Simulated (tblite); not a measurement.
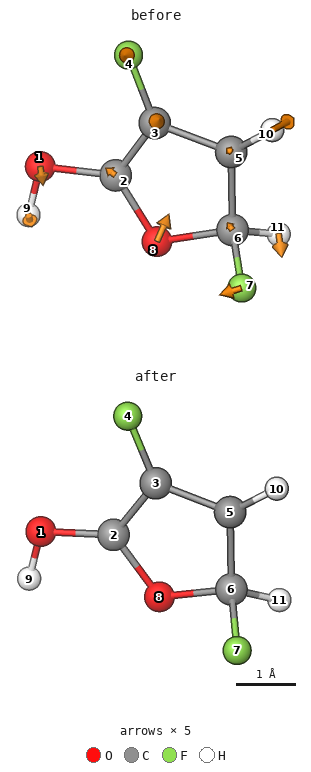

The structure of C₄H₃F₂O₂ (multiplicity 2) before (top) and after (bottom) a relaxation, at one scale. The orange arrows give the displacements, magnified 5 times.

Style: ball-and-stick. Shown at a tilt.

The calculation used GFN2-xTB geometry optimisation, gas phase in tblite. 

Describe what moved and what it gained.

After 31 geometry steps the energy has fallen by 30.5 kJ/mol. The atom that moves furthest after the best rigid fit is H10 (0.16 Å). Largest moves by element: H 0.16 Å, O 0.11 Å, C 0.09 Å, F 0.08 Å. Among the contacts that change: C2–C3 1.323 → 1.389 Å, C6–O8 1.458 → 1.402 Å, O1–C2 1.373 → 1.326 Å, C3–C5 1.422 → 1.380 Å. Among the angles between lasting bonds that change: O1–C2–C3 124.9° → 131.0°, C3–C2–O8 115.4° → 110.0°, F7–C6–H11 109.2° → 104.2°.

Cost: the GFN2-xTB geometry optimisation behind this (11 atoms in its input) needed 0.11 s (wall time) on one thread of Intel Xeon 6975P-C, with a peak memory of 0.18 GiB. The host was shared, so the time is rough.
